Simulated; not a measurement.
**Run report: SiN₃H₆F, molecular dynamics (part 1 of 3)**

System: SiN₃H₆F.
Method: RKS PBE-D4/def2-SVP.

It belongs to a series of runs on one base structure; here: dynamics from the start.

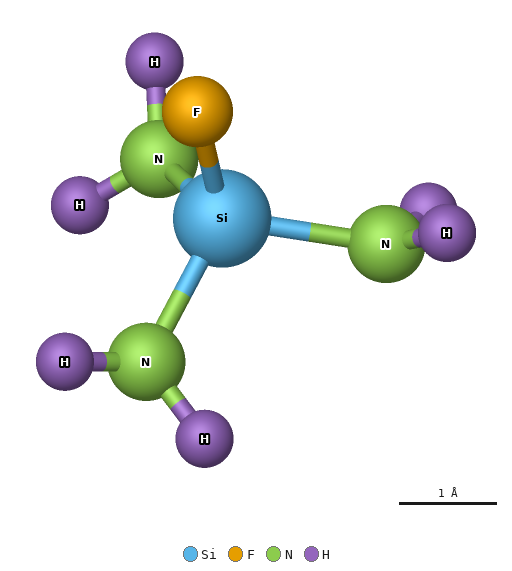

**Figure 1.** The structure as given in the input (ball-and-stick view, seen at a tilt). Bond lengths as drawn: F–Si 1.66 Å, H–N 1.02 Å and N–Si 1.73 Å.

Key numbers

- outcome: finished
- mean temperature over the second half: 421 K
- trajectory: 250 steps, 125 fs
- ensemble: nve
- temperature in the input: 700.0 K
- time step: 0.5 fs
- potential energy (last step): −15146.1285 eV
- mean-field energy (last step): −15145.9038 eV
- largest force (length of the vector) (last step): 2.465 eV/Å
- hardware: 4 threads of Arm Neoverse V1, 24 GiB of memory available, shared host
- wall time: 4 min (CPU time 15 min)
- peak memory: 0.15 GiB

Remarks

So short a trajectory is not equilibrated.

The input
```yaml
crystal:
  periodic: [false, false, false]
  atoms:
    - { symbol: Si, position_ang: [0.017487, -0.013628, -0.160738] }
    - { symbol: F, position_ang: [0.116866, -0.091175, 1.490096] }
    - { symbol: "N", position_ang: [1.606441, -0.119591, -0.829418] }
    - { symbol: H, position_ang: [2.343043, -0.630425, -0.338902] }
    - { symbol: H, position_ang: [1.974997, 0.719156, -1.281508] }
    - { symbol: "N", position_ang: [-0.70858, 1.486012, -0.615385] }
    - { symbol: H, position_ang: [-1.643827, 1.441805, -1.024515] }
    - { symbol: H, position_ang: [-0.599758, 2.315011, -0.02792] }
    - { symbol: "N", position_ang: [-0.948115, -1.327964, -0.729184] }
    - { symbol: H, position_ang: [-1.682616, -1.725558, -0.140256] }
    - { symbol: H, position_ang: [-0.470139, -2.053642, -1.26637] }
basis:
  gaussian: { orbitals: def2-SVP }
hamiltonian:
  xc: pbe
  dispersion: d4
md:
  timestep: 0.5
  n_steps: 250
  ensemble: nve
  temperature: 700.0
  initial_velocities: maxwell_boltzmann
  seed: 290111
  masses: [{ species: H, mass: 2.014 }]
```

Launch command:
```bash
dft run input.yaml --threads 4 --pin off --max-ram 5120MiB --backend cpu --events-out ev --progress --plain --runs-dir out
```

The program's output
```
Engine: dft, aarch64-unknown-linux-gnu
Functional definition: PBE
  parameter kappa = 0.804
  parameter beta = 0.06672455060314922
  exchange = pbe_x(kappa = kappa, mu = beta*pi^2/3)
  correlation = pbe_c(beta = beta)
1208 factors; their error is unknown
mean field evaluation 1: about -15126.5093 eV, gradient 1.0e2 eV
mean field evaluation 2: about -15086.2567 eV, gradient 1.6e2 eV
mean field evaluation 4: about -15146.0437 eV, gradient 1.5e1 eV
mean field evaluation 8: about -15146.2847 eV, gradient 2.3e-1 eV
mean field evaluation 16: about -15146.2848 eV, gradient 2.7e-5 eV
mean field -15146.28484611 eV, -556.6157015741 hartree, gradient 2.7e-5 eV, S^2 0.000000; 0 other end points of the search recorded, 0 dependent functions left out
the calculation of the forces begins
reference -15146.28488416 eV, -556.6157029723 hartree; 25, 25 occupied and 79, 79 virtual orbitals, 1208 factors
md step     0: t =     0.00 fs  T =   700.0 K  F+E_penalty+E_count = -15146.51063640 eV  E_kin = 0.814338 eV  conserved = -15145.69629841 eV  (26 SCF iters)
these checks for a lower state are left out or cut short: starts, cluster_reference, orbital_swaps, neighbouring_geometries, increment
1208 factors; their error is unknown
mean field -15146.27724961 eV, -556.6154224075 hartree, gradient 2.5e-5 eV, S^2 0.000000; 0 other end points of the search recorded, 0 dependent functions left out
the calculation of the forces begins
reference -15146.27728767 eV, -556.6154238065 hartree; 25, 25 occupied and 79, 79 virtual orbitals, 1208 factors
md step     1: t =     0.50 fs  T =   693.4 K  F+E_penalty+E_count = -15146.50288538 eV  E_kin = 0.806706 eV  conserved = -15145.69617926 eV  (29 SCF iters)
[... from here on the SCF iterations and repeated set-up lines of each step are left out, up to the last step ...]
md step     2: t =     1.00 fs  T =   675.1 K  F+E_penalty+E_count = -15146.48130555 eV  E_kin = 0.785403 eV  conserved = -15145.69590284 eV  (29 SCF iters)
md step     3: t =     1.50 fs  T =   648.7 K  F+E_penalty+E_count = -15146.45015147 eV  E_kin = 0.754609 eV  conserved = -15145.69554211 eV  (29 SCF iters)
md step     4: t =     2.00 fs  T =   618.8 K  F+E_penalty+E_count = -15146.41503769 eV  E_kin = 0.719855 eV  conserved = -15145.69518243 eV  (29 SCF iters)
md step     5: t =     2.50 fs  T =   590.3 K  F+E_penalty+E_count = -15146.38160573 eV  E_kin = 0.686704 eV  conserved = -15145.69490147 eV  (29 SCF iters)
md step     6: t =     3.00 fs  T =   566.9 K  F+E_penalty+E_count = -15146.35429963 eV  E_kin = 0.659547 eV  conserved = -15145.69475229 eV  (29 SCF iters)
md step     7: t =     3.50 fs  T =   550.8 K  F+E_penalty+E_count = -15146.33552240 eV  E_kin = 0.640770 eV  conserved = -15145.69475268 eV  (29 SCF iters)
md step     8: t =     4.00 fs  T =   541.9 K  F+E_penalty+E_count = -15146.32534136 eV  E_kin = 0.630457 eV  conserved = -15145.69488463 eV  (28 SCF iters)
md step     9: t =     4.50 fs  T =   538.7 K  F+E_penalty+E_count = -15146.32175042 eV  E_kin = 0.626646 eV  conserved = -15145.69510466 eV  (28 SCF iters)
md step    10: t =     5.00 fs  T =   538.1 K  F+E_penalty+E_count = -15146.32134007 eV  E_kin = 0.625982 eV  conserved = -15145.69535840 eV  (29 SCF iters)
md step    11: t =     5.50 fs  T =   536.9 K  F+E_penalty+E_count = -15146.32015253 eV  E_kin = 0.624559 eV  conserved = -15145.69559359 eV  (28 SCF iters)
md step    12: t =     6.00 fs  T =   531.9 K  F+E_penalty+E_count = -15146.31452311 eV  E_kin = 0.618757 eV  conserved = -15145.69576639 eV  (29 SCF iters)
md step    13: t =     6.50 fs  T =   520.9 K  F+E_penalty+E_count = -15146.30179770 eV  E_kin = 0.605955 eV  conserved = -15145.69584241 eV  (28 SCF iters)
md step    14: t =     7.00 fs  T =   502.9 K  F+E_penalty+E_count = -15146.28089139 eV  E_kin = 0.585094 eV  conserved = -15145.69579752 eV  (29 SCF iters)
md step    15: t =     7.50 fs  T =   478.8 K  F+E_penalty+E_count = -15146.25266280 eV  E_kin = 0.557040 eV  conserved = -15145.69562328 eV  (28 SCF iters)
md step    16: t =     8.00 fs  T =   451.0 K  F+E_penalty+E_count = -15146.22001945 eV  E_kin = 0.524683 eV  conserved = -15145.69533605 eV  (29 SCF iters)
md step    17: t =     8.50 fs  T =   423.5 K  F+E_penalty+E_count = -15146.18760649 eV  E_kin = 0.492618 eV  conserved = -15145.69498867 eV  (29 SCF iters)
md step    18: t =     9.00 fs  T =   400.8 K  F+E_penalty+E_count = -15146.16093656 eV  E_kin = 0.466267 eV  conserved = -15145.69466932 eV  (27 SCF iters)
md step    19: t =     9.50 fs  T =   387.3 K  F+E_penalty+E_count = -15146.14499720 eV  E_kin = 0.450516 eV  conserved = -15145.69448103 eV  (28 SCF iters)
md step    20: t =    10.00 fs  T =   385.2 K  F+E_penalty+E_count = -15146.14267007 eV  E_kin = 0.448168 eV  conserved = -15145.69450193 eV  (29 SCF iters)
md step    21: t =    10.50 fs  T =   394.4 K  F+E_penalty+E_count = -15146.15355823 eV  E_kin = 0.458812 eV  conserved = -15145.69474589 eV  (29 SCF iters)
md step    22: t =    11.00 fs  T =   411.4 K  F+E_penalty+E_count = -15146.17379888 eV  E_kin = 0.478650 eV  conserved = -15145.69514900 eV  (28 SCF iters)
md step    23: t =    11.50 fs  T =   431.1 K  F+E_penalty+E_count = -15146.19705888 eV  E_kin = 0.501468 eV  conserved = -15145.69559128 eV  (28 SCF iters)
md step    24: t =    12.00 fs  T =   447.4 K  F+E_penalty+E_count = -15146.21637792 eV  E_kin = 0.520434 eV  conserved = -15145.69594414 eV  (27 SCF iters)
md step    25: t =    12.50 fs  T =   455.6 K  F+E_penalty+E_count = -15146.22615998 eV  E_kin = 0.530046 eV  conserved = -15145.69611402 eV  (27 SCF iters)
md step    26: t =    13.00 fs  T =   453.5 K  F+E_penalty+E_count = -15146.22363449 eV  E_kin = 0.527566 eV  conserved = -15145.69606846 eV  (28 SCF iters)
md step    27: t =    13.50 fs  T =   441.4 K  F+E_penalty+E_count = -15146.20938867 eV  E_kin = 0.513552 eV  conserved = -15145.69583707 eV  (27 SCF iters)
md step    28: t =    14.00 fs  T =   422.4 K  F+E_penalty+E_count = -15146.18693188 eV  E_kin = 0.491436 eV  conserved = -15145.69549638 eV  (27 SCF iters)
md step    29: t =    14.50 fs  T =   400.9 K  F+E_penalty+E_count = -15146.16151983 eV  E_kin = 0.466375 eV  conserved = -15145.69514492 eV  (28 SCF iters)
md step    30: t =    15.00 fs  T =   381.4 K  F+E_penalty+E_count = -15146.13862561 eV  E_kin = 0.443751 eV  conserved = -15145.69487475 eV  (28 SCF iters)
md step    31: t =    15.50 fs  T =   367.7 K  F+E_penalty+E_count = -15146.12250055 eV  E_kin = 0.427754 eV  conserved = -15145.69474605 eV  (28 SCF iters)
md step    32: t =    16.00 fs  T =   361.4 K  F+E_penalty+E_count = -15146.11521450 eV  E_kin = 0.420440 eV  conserved = -15145.69477455 eV  (28 SCF iters)
md step    33: t =    16.50 fs  T =   362.3 K  F+E_penalty+E_count = -15146.11638621 eV  E_kin = 0.421453 eV  conserved = -15145.69493277 eV  (28 SCF iters)
md step    34: t =    17.00 fs  T =   368.3 K  F+E_penalty+E_count = -15146.12357954 eV  E_kin = 0.428413 eV  conserved = -15145.69516665 eV  (28 SCF iters)
md step    35: t =    17.50 fs  T =   376.3 K  F+E_penalty+E_count = -15146.13312850 eV  E_kin = 0.437712 eV  conserved = -15145.69541601 eV  (28 SCF iters)
md step    36: t =    18.00 fs  T =   382.9 K  F+E_penalty+E_count = -15146.14107985 eV  E_kin = 0.445449 eV  conserved = -15145.69563072 eV  (29 SCF iters)
md step    37: t =    18.50 fs  T =   385.3 K  F+E_penalty+E_count = -15146.14400226 eV  E_kin = 0.448226 eV  conserved = -15145.69577668 eV  (28 SCF iters)
md step    38: t =    19.00 fs  T =   381.4 K  F+E_penalty+E_count = -15146.13955251 eV  E_kin = 0.443718 eV  conserved = -15145.69583490 eV  (28 SCF iters)
md step    39: t =    19.50 fs  T =   370.5 K  F+E_penalty+E_count = -15146.12680478 eV  E_kin = 0.431008 eV  conserved = -15145.69579691 eV  (27 SCF iters)
md step    40: t =    20.00 fs  T =   353.1 K  F+E_penalty+E_count = -15146.10639772 eV  E_kin = 0.410735 eV  conserved = -15145.69566278 eV  (27 SCF iters)
md step    41: t =    20.50 fs  T =   331.0 K  F+E_penalty+E_count = -15146.08052029 eV  E_kin = 0.385076 eV  conserved = -15145.69544441 eV  (28 SCF iters)
md step    42: t =    21.00 fs  T =   307.3 K  F+E_penalty+E_count = -15146.05269023 eV  E_kin = 0.357518 eV  conserved = -15145.69517259 eV  (29 SCF iters)
md step    43: t =    21.50 fs  T =   285.7 K  F+E_penalty+E_count = -15146.02723611 eV  E_kin = 0.332336 eV  conserved = -15145.69490005 eV  (29 SCF iters)
md step    44: t =    22.00 fs  T =   269.7 K  F+E_penalty+E_count = -15146.00844362 eV  E_kin = 0.313747 eV  conserved = -15145.69469629 eV  (29 SCF iters)
md step    45: t =    22.50 fs  T =   262.0 K  F+E_penalty+E_count = -15145.99946752 eV  E_kin = 0.304839 eV  conserved = -15145.69462845 eV  (29 SCF iters)
md step    46: t =    23.00 fs  T =   263.5 K  F+E_penalty+E_count = -15146.00130814 eV  E_kin = 0.306575 eV  conserved = -15145.69473338 eV  (27 SCF iters)
md step    47: t =    23.50 fs  T =   272.7 K  F+E_penalty+E_count = -15146.01227058 eV  E_kin = 0.317276 eV  conserved = -15145.69499480 eV  (27 SCF iters)
md step    48: t =    24.00 fs  T =   286.2 K  F+E_penalty+E_count = -15146.02824044 eV  E_kin = 0.332900 eV  conserved = -15145.69534028 eV  (28 SCF iters)
md step    49: t =    24.50 fs  T =   299.3 K  F+E_penalty+E_count = -15146.04380944 eV  E_kin = 0.348146 eV  conserved = -15145.69566377 eV  (28 SCF iters)
md step    50: t =    25.00 fs  T =   307.8 K  F+E_penalty+E_count = -15146.05390860 eV  E_kin = 0.358045 eV  conserved = -15145.69586356 eV  (28 SCF iters)
md step    51: t =    25.50 fs  T =   309.0 K  F+E_penalty+E_count = -15146.05537254 eV  E_kin = 0.359494 eV  conserved = -15145.69587895 eV  (28 SCF iters)
md step    52: t =    26.00 fs  T =   302.7 K  F+E_penalty+E_count = -15146.04787899 eV  E_kin = 0.352168 eV  conserved = -15145.69571050 eV  (28 SCF iters)
md step    53: t =    26.50 fs  T =   291.0 K  F+E_penalty+E_count = -15146.03394907 eV  E_kin = 0.338531 eV  conserved = -15145.69541853 eV  (28 SCF iters)
md step    54: t =    27.00 fs  T =   277.6 K  F+E_penalty+E_count = -15146.01802851 eV  E_kin = 0.322927 eV  conserved = -15145.69510113 eV  (28 SCF iters)
md step    55: t =    27.50 fs  T =   266.6 K  F+E_penalty+E_count = -15146.00498540 eV  E_kin = 0.310126 eV  conserved = -15145.69485977 eV  (29 SCF iters)
md step    56: t =    28.00 fs  T =   261.1 K  F+E_penalty+E_count = -15145.99855538 eV  E_kin = 0.303792 eV  conserved = -15145.69476337 eV  (29 SCF iters)
md step    57: t =    28.50 fs  T =   262.6 K  F+E_penalty+E_count = -15146.00027255 eV  E_kin = 0.305445 eV  conserved = -15145.69482767 eV  (29 SCF iters)
md step    58: t =    29.00 fs  T =   270.1 K  F+E_penalty+E_count = -15146.00920556 eV  E_kin = 0.314189 eV  conserved = -15145.69501691 eV  (27 SCF iters)
md step    59: t =    29.50 fs  T =   281.3 K  F+E_penalty+E_count = -15146.02247784 eV  E_kin = 0.327212 eV  conserved = -15145.69526561 eV  (29 SCF iters)
md step    60: t =    30.00 fs  T =   292.9 K  F+E_penalty+E_count = -15146.03625629 eV  E_kin = 0.340750 eV  conserved = -15145.69550623 eV  (29 SCF iters)
md step    61: t =    30.50 fs  T =   301.8 K  F+E_penalty+E_count = -15146.04679602 eV  E_kin = 0.351107 eV  conserved = -15145.69568922 eV  (29 SCF iters)
md step    62: t =    31.00 fs  T =   305.5 K  F+E_penalty+E_count = -15146.05123376 eV  E_kin = 0.355445 eV  conserved = -15145.69578840 eV  (29 SCF iters)
md step    63: t =    31.50 fs  T =   302.8 K  F+E_penalty+E_count = -15146.04802673 eV  E_kin = 0.352230 eV  conserved = -15145.69579716 eV  (29 SCF iters)
md step    64: t =    32.00 fs  T =   293.4 K  F+E_penalty+E_count = -15146.03708923 eV  E_kin = 0.341370 eV  conserved = -15145.69571934 eV  (29 SCF iters)
md step    65: t =    32.50 fs  T =   278.7 K  F+E_penalty+E_count = -15146.01974184 eV  E_kin = 0.324177 eV  conserved = -15145.69556501 eV  (29 SCF iters)
md step    66: t =    33.00 fs  T =   260.6 K  F+E_penalty+E_count = -15145.99854158 eV  E_kin = 0.303190 eV  conserved = -15145.69535123 eV  (29 SCF iters)
md step    67: t =    33.50 fs  T =   242.3 K  F+E_penalty+E_count = -15145.97698248 eV  E_kin = 0.281875 eV  conserved = -15145.69510712 eV  (27 SCF iters)
md step    68: t =    34.00 fs  T =   227.0 K  F+E_penalty+E_count = -15145.95899933 eV  E_kin = 0.264121 eV  conserved = -15145.69487825 eV  (28 SCF iters)
md step    69: t =    34.50 fs  T =   217.9 K  F+E_penalty+E_count = -15145.94822584 eV  E_kin = 0.253503 eV  conserved = -15145.69472333 eV  (28 SCF iters)
md step    70: t =    35.00 fs  T =   216.9 K  F+E_penalty+E_count = -15145.94707515 eV  E_kin = 0.252376 eV  conserved = -15145.69469896 eV  (27 SCF iters)
md step    71: t =    35.50 fs  T =   224.4 K  F+E_penalty+E_count = -15145.95587957 eV  E_kin = 0.261043 eV  conserved = -15145.69483619 eV  (27 SCF iters)
md step    72: t =    36.00 fs  T =   238.4 K  F+E_penalty+E_count = -15145.97244722 eV  E_kin = 0.277328 eV  conserved = -15145.69511884 eV  (28 SCF iters)
md step    73: t =    36.50 fs  T =   255.2 K  F+E_penalty+E_count = -15145.99235156 eV  E_kin = 0.296874 eV  conserved = -15145.69547761 eV  (28 SCF iters)
md step    74: t =    37.00 fs  T =   270.1 K  F+E_penalty+E_count = -15146.01003012 eV  E_kin = 0.314224 eV  conserved = -15145.69580635 eV  (28 SCF iters)
md step    75: t =    37.50 fs  T =   278.9 K  F+E_penalty+E_count = -15146.02043175 eV  E_kin = 0.324435 eV  conserved = -15145.69599701 eV  (28 SCF iters)
md step    76: t =    38.00 fs  T =   279.1 K  F+E_penalty+E_count = -15146.02068389 eV  E_kin = 0.324706 eV  conserved = -15145.69597748 eV  (27 SCF iters)
md step    77: t =    38.50 fs  T =   271.2 K  F+E_penalty+E_count = -15146.01118969 eV  E_kin = 0.315449 eV  conserved = -15145.69574108 eV  (28 SCF iters)
md step    78: t =    39.00 fs  T =   258.2 K  F+E_penalty+E_count = -15145.99570930 eV  E_kin = 0.300354 eV  conserved = -15145.69535514 eV  (28 SCF iters)
md step    79: t =    39.50 fs  T =   245.3 K  F+E_penalty+E_count = -15145.98029933 eV  E_kin = 0.285356 eV  conserved = -15145.69494372 eV  (28 SCF iters)
md step    80: t =    40.00 fs  T =   237.9 K  F+E_penalty+E_count = -15145.97139372 eV  E_kin = 0.276750 eV  conserved = -15145.69464389 eV  (28 SCF iters)
md step    81: t =    40.50 fs  T =   239.9 K  F+E_penalty+E_count = -15145.97369286 eV  E_kin = 0.279140 eV  conserved = -15145.69455257 eV  (28 SCF iters)
md step    82: t =    41.00 fs  T =   252.7 K  F+E_penalty+E_count = -15145.98866957 eV  E_kin = 0.293981 eV  conserved = -15145.69468827 eV  (27 SCF iters)
md step    83: t =    41.50 fs  T =   274.4 K  F+E_penalty+E_count = -15146.01426208 eV  E_kin = 0.319272 eV  conserved = -15145.69499028 eV  (28 SCF iters)
md step    84: t =    42.00 fs  T =   301.2 K  F+E_penalty+E_count = -15146.04577411 eV  E_kin = 0.350421 eV  conserved = -15145.69535326 eV  (28 SCF iters)
md step    85: t =    42.50 fs  T =   328.2 K  F+E_penalty+E_count = -15146.07747622 eV  E_kin = 0.381802 eV  conserved = -15145.69567414 eV  (27 SCF iters)
md step    86: t =    43.00 fs  T =   351.0 K  F+E_penalty+E_count = -15146.10420899 eV  E_kin = 0.408324 eV  conserved = -15145.69588512 eV  (27 SCF iters)
md step    87: t =    43.50 fs  T =   366.6 K  F+E_penalty+E_count = -15146.12247752 eV  E_kin = 0.426516 eV  conserved = -15145.69596191 eV  (27 SCF iters)
md step    88: t =    44.00 fs  T =   373.9 K  F+E_penalty+E_count = -15146.13088600 eV  E_kin = 0.434972 eV  conserved = -15145.69591356 eV  (28 SCF iters)
md step    89: t =    44.50 fs  T =   373.3 K  F+E_penalty+E_count = -15146.13004273 eV  E_kin = 0.434276 eV  conserved = -15145.69576704 eV  (27 SCF iters)
md step    90: t =    45.00 fs  T =   366.7 K  F+E_penalty+E_count = -15146.12216017 eV  E_kin = 0.426605 eV  conserved = -15145.69555565 eV  (28 SCF iters)
md step    91: t =    45.50 fs  T =   356.9 K  F+E_penalty+E_count = -15146.11052452 eV  E_kin = 0.415209 eV  conserved = -15145.69531530 eV  (29 SCF iters)
md step    92: t =    46.00 fs  T =   347.1 K  F+E_penalty+E_count = -15146.09890646 eV  E_kin = 0.403822 eV  conserved = -15145.69508488 eV  (29 SCF iters)
md step    93: t =    46.50 fs  T =   340.4 K  F+E_penalty+E_count = -15146.09092217 eV  E_kin = 0.396016 eV  conserved = -15145.69490623 eV  (29 SCF iters)
md step    94: t =    47.00 fs  T =   339.1 K  F+E_penalty+E_count = -15146.08935840 eV  E_kin = 0.394539 eV  conserved = -15145.69481946 eV  (28 SCF iters)
md step    95: t =    47.50 fs  T =   344.4 K  F+E_penalty+E_count = -15146.09554134 eV  E_kin = 0.400688 eV  conserved = -15145.69485352 eV  (29 SCF iters)
md step    96: t =    48.00 fs  T =   355.8 K  F+E_penalty+E_count = -15146.10890035 eV  E_kin = 0.413887 eV  conserved = -15145.69501344 eV  (29 SCF iters)
md step    97: t =    48.50 fs  T =   371.0 K  F+E_penalty+E_count = -15146.12690951 eV  E_kin = 0.431637 eV  conserved = -15145.69527242 eV  (29 SCF iters)
md step    98: t =    49.00 fs  T =   386.8 K  F+E_penalty+E_count = -15146.14552725 eV  E_kin = 0.449955 eV  conserved = -15145.69557209 eV  (28 SCF iters)
md step    99: t =    49.50 fs  T =   399.1 K  F+E_penalty+E_count = -15146.16012083 eV  E_kin = 0.464287 eV  conserved = -15145.69583373 eV  (29 SCF iters)
md step   100: t =    50.00 fs  T =   404.6 K  F+E_penalty+E_count = -15146.16669733 eV  E_kin = 0.470719 eV  conserved = -15145.69597799 eV  (29 SCF iters)
md step   101: t =    50.50 fs  T =   401.6 K  F+E_penalty+E_count = -15146.16313116 eV  E_kin = 0.467183 eV  conserved = -15145.69594840 eV  (29 SCF iters)
md step   102: t =    51.00 fs  T =   390.5 K  F+E_penalty+E_count = -15146.15002157 eV  E_kin = 0.454289 eV  conserved = -15145.69573306 eV  (29 SCF iters)
md step   103: t =    51.50 fs  T =   374.3 K  F+E_penalty+E_count = -15146.13085142 eV  E_kin = 0.435475 eV  conserved = -15145.69537612 eV  (29 SCF iters)
md step   104: t =    52.00 fs  T =   357.8 K  F+E_penalty+E_count = -15146.11127355 eV  E_kin = 0.416300 eV  conserved = -15145.69497371 eV  (29 SCF iters)
md step   105: t =    52.50 fs  T =   346.4 K  F+E_penalty+E_count = -15146.09761367 eV  E_kin = 0.402968 eV  conserved = -15145.69464590 eV  (30 SCF iters)
md step   106: t =    53.00 fs  T =   344.3 K  F+E_penalty+E_count = -15146.09501459 eV  E_kin = 0.400520 eV  conserved = -15145.69449451 eV  (29 SCF iters)
md step   107: t =    53.50 fs  T =   353.6 K  F+E_penalty+E_count = -15146.10587330 eV  E_kin = 0.411311 eV  conserved = -15145.69456184 eV  (29 SCF iters)
md step   108: t =    54.00 fs  T =   373.4 K  F+E_penalty+E_count = -15146.12918408 eV  E_kin = 0.434369 eV  conserved = -15145.69481475 eV  (29 SCF iters)
md step   109: t =    54.50 fs  T =   400.5 K  F+E_penalty+E_count = -15146.16102616 eV  E_kin = 0.465863 eV  conserved = -15145.69516309 eV  (29 SCF iters)
md step   110: t =    55.00 fs  T =   430.2 K  F+E_penalty+E_count = -15146.19592595 eV  E_kin = 0.500425 eV  conserved = -15145.69550105 eV  (29 SCF iters)
md step   111: t =    55.50 fs  T =   457.9 K  F+E_penalty+E_count = -15146.22848495 eV  E_kin = 0.532739 eV  conserved = -15145.69574624 eV  (29 SCF iters)
md step   112: t =    56.00 fs  T =   480.4 K  F+E_penalty+E_count = -15146.25467891 eV  E_kin = 0.558820 eV  conserved = -15145.69585894 eV  (29 SCF iters)
md step   113: t =    56.50 fs  T =   495.7 K  F+E_penalty+E_count = -15146.27251723 eV  E_kin = 0.576676 eV  conserved = -15145.69584090 eV  (29 SCF iters)
md step   114: t =    57.00 fs  T =   504.0 K  F+E_penalty+E_count = -15146.28206911 eV  E_kin = 0.586349 eV  conserved = -15145.69571969 eV  (29 SCF iters)
md step   115: t =    57.50 fs  T =   506.8 K  F+E_penalty+E_count = -15146.28506197 eV  E_kin = 0.589527 eV  conserved = -15145.69553498 eV  (29 SCF iters)
```
